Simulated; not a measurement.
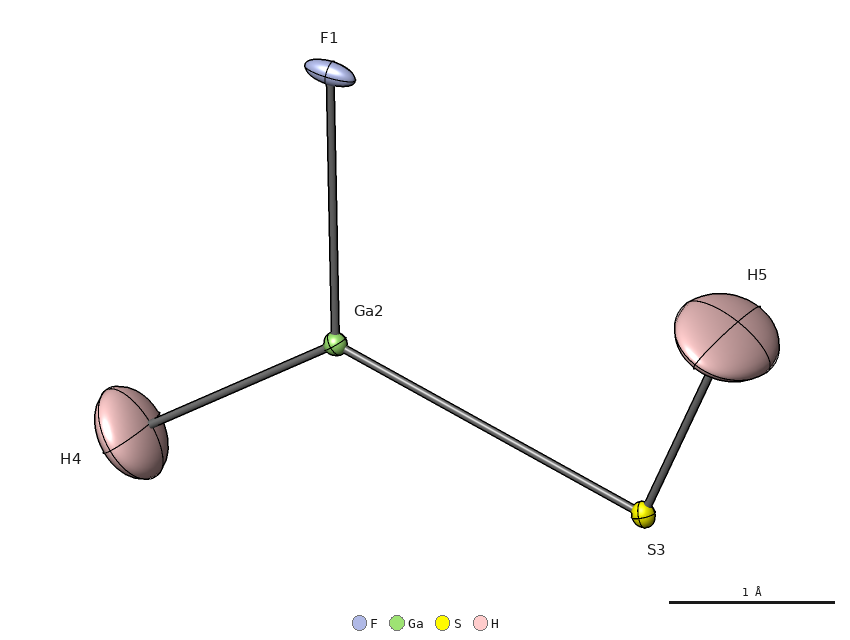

Displacement ellipsoids at the 50 % level, from the internal vibrations of the free molecule (harmonic, no overall translation or rotation; no half-axis is drawn under 0.075 Å). Vibrations computed with RKS PBE0-D4/def2-TZVP. Temperature: 400 K.

> Which atom has the largest mean-square displacement?

H5, with U_eq = 0.0521 Å².

> Does H5 move more along its bond or across it?

Across it: the root-mean-square amplitude is 0.091 Å along the bond and up to 0.325 Å across, since bending and torsion are softer than stretching.

Give the displacement parameters, one line for each set of equivalent atoms.

```tsv
atom	U_eq (Å²)	rms amplitudes (Å)
F1	0.0044	0.017, 0.035, 0.108
Ga2	0.00055	0.009, 0.016, 0.036
S3	0.0014	0.014, 0.032, 0.054
H4	0.0314	0.095, 0.195, 0.217
H5	0.0521	0.086, 0.209, 0.325
```

The PBE0-D4/def2-TZVP vibrational analysis behind this (5 atoms in its input) needed 77 s of wall time on 2 threads (processor not recorded). Command: `dft run in.yaml --threads 2 --pin off --events-out ev --progress --plain --max-ram 32768MiB --backend cpu`. The program was a development build.
